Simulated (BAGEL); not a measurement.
**HF/cc-pVDZ (density fitting with qzvpp-jkfit) run of C2H4O2Si (SMILES C1=CO[SiH2]O1)**

What is the energy change on altering one bond length of C2H4O2Si at HF/cc-pVDZ (density fitting with qzvpp-jkfit)? 

The calculation is run with BAGEL 1.2.2.

16 further runs of the same task are left out: 16 set aside as unsound or not needed.

### Step 1. Starting point

The species is C2H4O2Si (9 atoms), meant as a singlet with charge 0. SMILES: `C1=CO[SiH2]O1`. The shape is that of a GFN2-xTB optimisation.

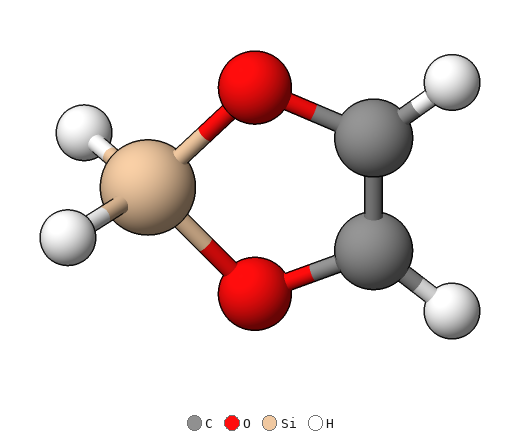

Viewed from a chosen angle; carbon grey, oxygen red, silicon light orange, hydrogen white.

### Step 2. The energy at HF/cc-pVDZ (density fitting with qzvpp-jkfit)

hf.json reads:

```json
{ "bagel" : [

{
  "title" : "molecule",
  "basis" : "cc-pvdz.json",
  "df_basis" : "qzvpp-jkfit",
  "angstrom" : true,
  "geometry" : [
    { "atom" : "C", "xyz" : [       0.373560,       1.089810,      -0.479510 ] },
    { "atom" : "C", "xyz" : [       1.102730,       0.422090,       0.402540 ] },
    { "atom" : "O", "xyz" : [       0.530910,      -0.750840,       0.814740 ] },
    { "atom" : "Si", "xyz" : [      -0.924820,      -0.947080,       0.048140 ] },
    { "atom" : "O", "xyz" : [      -0.804560,       0.471240,      -0.800470 ] },
    { "atom" : "H", "xyz" : [       0.575200,       2.024760,      -0.963670 ] },
    { "atom" : "H", "xyz" : [       2.055620,       0.669670,       0.826730 ] },
    { "atom" : "H", "xyz" : [      -0.886430,      -2.090700,      -0.848530 ] },
    { "atom" : "H", "xyz" : [      -2.022210,      -0.888960,       1.000040 ] }
  ]
},

{ "title" : "hf" },

{ "title" : "print", "file" : "orbitals.molden", "orbitals" : true }

]}
```

The basis set cc-pVDZ is read from a file made from the Basis Set Exchange's data (not shown).

Run with:

```bash
$ BAGEL_NUM_THREADS=1 BAGEL hf.json > hf.out
```

Standard output:

```text
* using 1 threads per process

  ===============================================================
  ===============================================================

  *** Geometry ***

  { "atom" : "C", "xyz" : [      0.705926,      2.059442,     -0.906143 ] },
  { "atom" : "C", "xyz" : [      2.083858,      0.797635,      0.760690 ] },
  { "atom" : "O", "xyz" : [      1.003274,     -1.418882,      1.539635 ] },
  { "atom" : "Si", "xyz" : [     -1.747657,     -1.789722,      0.090971 ] },
  { "atom" : "O", "xyz" : [     -1.520398,      0.890515,     -1.512669 ] },
  { "atom" : "H", "xyz" : [      1.086970,      3.826242,     -1.821072 ] },
  { "atom" : "H", "xyz" : [      3.884559,      1.265493,      1.562293 ] },
  { "atom" : "H", "xyz" : [     -1.675110,     -3.950850,     -1.603489 ] },
  { "atom" : "H", "xyz" : [     -3.821423,     -1.679891,      1.889802 ] },

  Number of auxiliary basis functions:      504

  Since a DF basis is specified, we compute 2- and 3-index integrals:
    o Being stored without compression. Storage requirement is 0.036 GB

  Number of basis functions:       94
  Number of electrons      :       46

    * METHOD: MOLECULE                             0.28

  *** RHF ***

  === Nuclear Repulsion ===
   236.5934516921

      * DIIS with orbital gradients will be used.

  === RHF iteration (cc-pvdz.json) ===
      0       -516.51830338          0.01434612           0.08
      1       -516.67602941          0.01042615           0.07
      2       -516.75598157          0.00134942           0.07
      3       -516.75780558          0.00034208           0.08
      4       -516.75788337          0.00006829           0.08
      5       -516.75788823          0.00001621           0.08
      6       -516.75788864          0.00000477           0.08
      7       -516.75788868          0.00000124           0.08
      8       -516.75788869          0.00000050           0.08
      9       -516.75788869          0.00000017           0.08
     10       -516.75788869          0.00000004           0.08
     11       -516.75788869          0.00000001           0.08
     12       -516.75788869          0.00000001           0.08
    * SCF iteration converged.

    * Permanent dipole moment:
           (   -0.013651,    -0.013550,     0.000349) a.u.

    * METHOD: HF                                   1.19

    * METHOD: PRINT                                0.02

  ===============================================================
```

It took 1.6 s on 1 thread of Arm Neoverse V1, shared host; peak memory 0.14 GiB.

### Step 3. The distorted shape

input.json reads:

```json
{ "bagel" : [

{
  "title" : "molecule",
  "basis" : "cc-pvdz.json",
  "df_basis" : "qzvpp-jkfit",
  "angstrom" : "true",
  "geometry" : [
    { "atom" : "C", "xyz" : [      -0.769864,       0.792725,      -0.988518 ] },
    { "atom" : "C", "xyz" : [      -0.040694,       0.125005,      -0.106468 ] },
    { "atom" : "O", "xyz" : [      -0.612514,      -1.047925,       0.305732 ] },
    { "atom" : "Si", "xyz" : [      -2.068244,      -1.244165,      -0.460868 ] },
    { "atom" : "O", "xyz" : [      -1.947984,       0.174155,      -1.309478 ] },
    { "atom" : "H", "xyz" : [      -0.568224,       1.727675,      -1.472678 ] },
    { "atom" : "H", "xyz" : [       2.055620,       0.669670,       0.826730 ] },
    { "atom" : "H", "xyz" : [      -2.029854,      -2.387785,      -1.357538 ] },
    { "atom" : "H", "xyz" : [      -3.165634,      -1.186045,       0.491032 ] }
  ]
},

{
  "title" : "hf"
},

{
  "title" : "print",
  "file" : "orbitals.molden",
  "orbitals" : "true"
}

]}
```

The basis set cc-pVDZ is read from a file made from the Basis Set Exchange's data (not shown).

Run with:

```bash
$ BAGEL_NUM_THREADS=1 BAGEL input.json > input.out
```

Standard output:

```text
* using 1 threads per process

  ===============================================================
  ===============================================================

  *** Geometry ***

  { "atom" : "C", "xyz" : [     -1.454832,      1.498033,     -1.868028 ] },
  { "atom" : "C", "xyz" : [     -0.076901,      0.236225,     -0.201195 ] },
  { "atom" : "O", "xyz" : [     -1.157484,     -1.980291,      0.577750 ] },
  { "atom" : "Si", "xyz" : [     -3.908415,     -2.351131,     -0.870914 ] },
  { "atom" : "O", "xyz" : [     -3.681156,      0.329105,     -2.474555 ] },
  { "atom" : "H", "xyz" : [     -1.073788,      3.264833,     -2.782958 ] },
  { "atom" : "H", "xyz" : [      3.884559,      1.265493,      1.562293 ] },
  { "atom" : "H", "xyz" : [     -3.835868,     -4.512260,     -2.565375 ] },
  { "atom" : "H", "xyz" : [     -5.982181,     -2.241300,      0.927916 ] },

  Number of auxiliary basis functions:      504

  Since a DF basis is specified, we compute 2- and 3-index integrals:
    o Being stored without compression. Storage requirement is 0.036 GB

  Number of basis functions:       94
  Number of electrons      :       46

    * METHOD: MOLECULE                             0.28

  *** RHF ***

  === Nuclear Repulsion ===
   232.7235321609

      * DIIS with orbital gradients will be used.

  === RHF iteration (cc-pvdz.json) ===
      0       -516.21671441          0.01552282           0.08
      1       -516.39746112          0.01249844           0.08
      2       -516.52408195          0.00172265           0.08
      3       -516.52833625          0.00050056           0.08
      4       -516.52867229          0.00030548           0.08
      5       -516.52878094          0.00009088           0.08
      6       -516.52879878          0.00005519           0.08
      7       -516.52880343          0.00001872           0.08
      8       -516.52880404          0.00000714           0.08
      9       -516.52880410          0.00000258           0.08
     10       -516.52880411          0.00000140           0.08
     11       -516.52880412          0.00000059           0.08
     12       -516.52880412          0.00000016           0.08
     13       -516.52880412          0.00000010           0.08
     14       -516.52880412          0.00000003           0.08
     15       -516.52880412          0.00000001           0.08
    * SCF iteration converged.

    * Permanent dipole moment:
           (    0.444929,     0.148428,     0.176519) a.u.

    * METHOD: HF                                   1.46

    * METHOD: PRINT                                0.02

  ===============================================================
```

It took 1.9 s on 1 thread of Arm Neoverse V1, shared host; peak memory 0.14 GiB.

### Step 4. Results

At HF/cc-pVDZ (density fitting with qzvpp-jkfit):

```
                                                         quantity          value
                                        first shape: total energy  -516.75789 Eh
                                       first shape: dipole moment         0.05 D
                                         first shape: HOMO energy       -8.74 eV
                                         first shape: LUMO energy        3.86 eV
                                       first shape: HOMO–LUMO gap       12.60 eV
                                    distorted shape: total energy  -516.52880 Eh
                                   distorted shape: dipole moment         1.27 D
                                     distorted shape: HOMO energy       -9.22 eV
                                     distorted shape: LUMO energy       -0.31 eV
                                   distorted shape: HOMO–LUMO gap        8.91 eV
energy change with the C2–H7 bond stretched from 1.072 to 2.358 Å       6.234 eV
```

What this shows: One bond (distorted shape) is far stretched, which a spin-restricted single reference describes badly; a broken-symmetry solution may lie lower. With the C2–H7 bond stretched from 1.072 to 2.358 Å the energy rises by 6.23 eV (144 kcal/mol). The first shape isn't relaxed at this level, so the change isn't measured from a minimum. A restricted reference can't describe the breaking bond well at this length.
